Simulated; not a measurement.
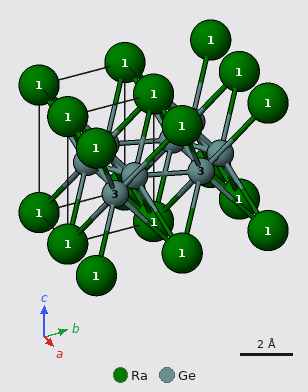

This is the input geometry for a relaxation of crystalline RaGe$_{2}$ (built on the AlB2 type) (coarse preliminary run). Style: ball-and-stick. Shown: the cell of the calculation, repeated 2 × 2 × 1 with one cell outlined, slightly off an axis.

Case: volume 31.125 Å^3/atom.

Theory: DFT PBE, scalar-relativistic, plane waves, PAW.

Input file:
```yaml
crystal:
  lattice:
    - [4.5941583878, 0.0, 0.0]
    - [-2.2970791939, 3.9786578729, 0.0]
    - [0.0, 0.0, 5.1084356747]
  atoms:
    - { symbol: Ra, position: [0.0, 0.0, 0.0] }
    - { symbol: Ge, position: [0.3333333333, 0.6666666667, 0.5] }
    - { symbol: Ge, position: [0.6666666667, 0.3333333333, 0.5] }
basis:
  ecutwfc: 600
  ecutrho_ratio: 5
kpoints:
  mp_grid: { grid: [4, 4, 4] }
hamiltonian:
  xc: pbe
scf:
  occupations: { method: gaussian, width: 0.05 }
output:
  forces: true
  stress: true
  eigenvalues: true
relax:
  f_tol: 0.04
  max_steps: 40
  cell: { stress_tol: 0.4, fix: [volume] }
```

Run as
```bash
dft run input.yaml --threads 2 --pin off --max-ram 3072MiB --backend cpu --events-out ev --progress --plain --runs-dir out
```

### What does the optimiser find from here?

After 1 accepted move (2 points after the start) the energy has fallen by 1.8 meV per cell of the calculation. All forces vanish by symmetry, so only the cell relaxes. Pressure: −0.03 GPa at the start and −0.06 GPa at the end. At 1 point the geometry stayed and the basis and grid were re-selected for the new cell (energy shift of less than 0.05 meV per cell of the calculation at most each time). No atom moves by more than 0.005 Å relative to the cell. The drawn cell changes at constant volume: a = b 4.594 → 4.612 Å (+0.4 %), c 5.108 → 5.069 Å (−0.8 %). Near-neighbour distances that change, for instance: Ge2–Ge3 2.652 → 2.663 Å, Ra1–Ge2 3.682 → 3.676 Å. The space group stays P6/mmm (No. 191). Cost: 4.8 s on 2 threads of Arm Neoverse V2 (shared host), peak memory 0.58 GiB.

Final geometry:

```
Ra Ge
1.0
     4.61179    0.00000    0.00000
    -2.30590    3.99393    0.00000
     0.00000    0.00000    5.06944
Ra Ge
1 2
Direct
  0.00000 0.00000 0.00000
  0.33333 0.66667 0.50000
  0.66667 0.33333 0.50000
```
